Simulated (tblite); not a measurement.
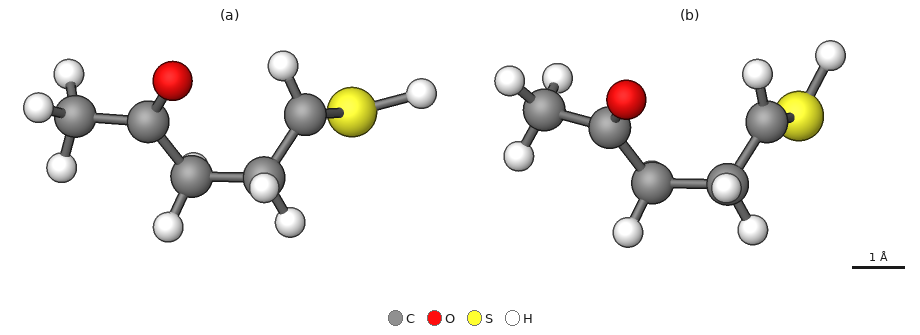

The structure of C5H9OS (multiplicity 2) before (left) and after (right) a relaxation, at one scale.

Style: ball-and-stick. Shown face on.

Level of theory: tblite 0.8.0, GFN2-xTB geometry optimisation, gas phase. 

Q: What changed between the two?

A: The largest move after the best rigid fit is that of an H atom, 1.24 Å. Largest moves by element: H 1.24 Å, O 0.50 Å, S 0.30 Å, C 0.26 Å. Among the contacts that change: H–S 1.403 → 1.333 Å, C–S 1.800 → 1.731 Å, C–C 1.488 → 1.544 Å, C–O 1.247 → 1.204 Å. Bond angles that change, for instance: C–S–H 113.9° → 96.8°, C–C–H 106.5° → 110.9°, C–C–C 117.9° → 114.0°. Groups turn about C–S by about 55°, C–C by about 25°. Over 109 geometry steps the energy falls by 69.3 kJ/mol.

Run time: the GFN2-xTB geometry optimisation behind this (16 atoms in its input) needed 0.64 s of wall time on one thread of Arm Neoverse V1, with a peak memory of 0.18 GiB. The host was shared with other jobs.
